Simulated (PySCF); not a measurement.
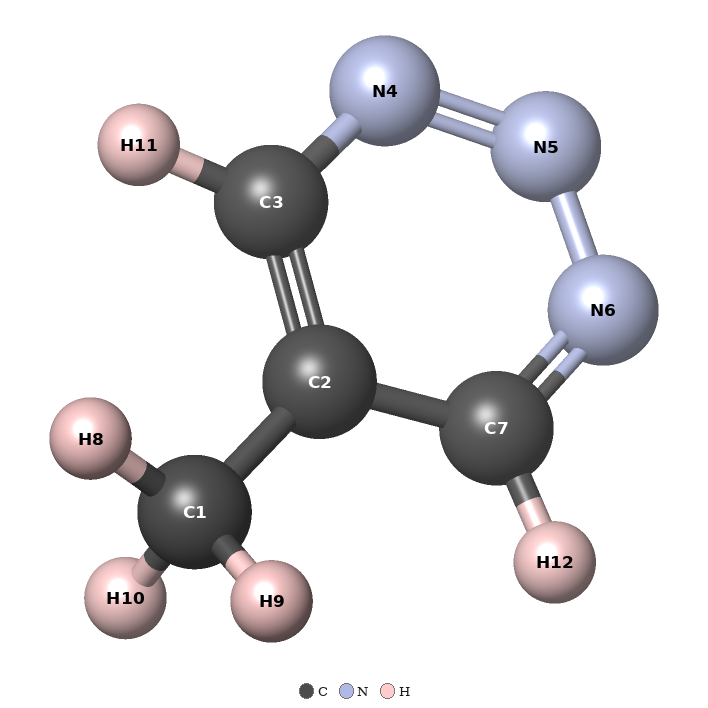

The computed structure is the end point of a GFN2-xTB optimisation. No frequency run is at hand to confirm it as a minimum. Electric field gradients from the ground-state density, PBE0/pcSseg-1 (PySCF 2.14.0), non-relativistic apart from any core potentials.

Give the largest field-gradient component, the quadrupole coupling constant and the asymmetry for 14N at N4 (Q = 20.44 mb), 14N at N5 (Q = 20.44 mb), 14N at N6 (Q = 20.44 mb), 2H at H8 (Q = 2.86 mb), 2H at H9 (Q = 2.86 mb), 2H at H10 (Q = 2.86 mb), 2H at H11 (Q = 2.86 mb).

```tsv
atom	V_zz (a.u.)	e²qQ/h (MHz)	η
N4	−1.286	−6.18	0.24
N5	−1.362	−6.54	0.07
N6	−1.286	−6.17	0.24
H8	0.311	0.209	0.04
H9	0.310	0.209	0.03
H10	0.307	0.206	0.02
H11	0.316	0.212	0.05
```

Run time: the PBE0/pcSseg-1 NMR shielding run behind this (12 atoms in its input) took 16 s (wall time) on one thread of Arm Neoverse V2, with a peak memory of 0.69 GiB. The host was shared, so the time is rough.
